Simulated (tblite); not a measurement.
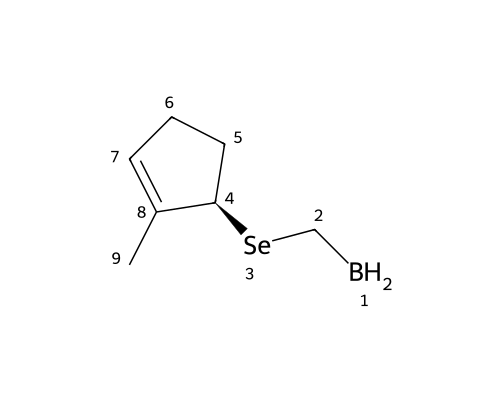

Skeletal drawing with numbered atoms; wedges and dashes mark any stereocentres. The configuration is that of a computed structure (GFN2-xTB).

Question: Give the R/S and E/Z labels.

Answer: C4: R.

Timing: the GFN2-xTB harmonic vibrations run behind this (22 atoms in its input) took 1.7 s (wall time) on one thread of Arm Neoverse N1, with a peak memory of 0.18 GiB. The host was shared, so the time is rough.
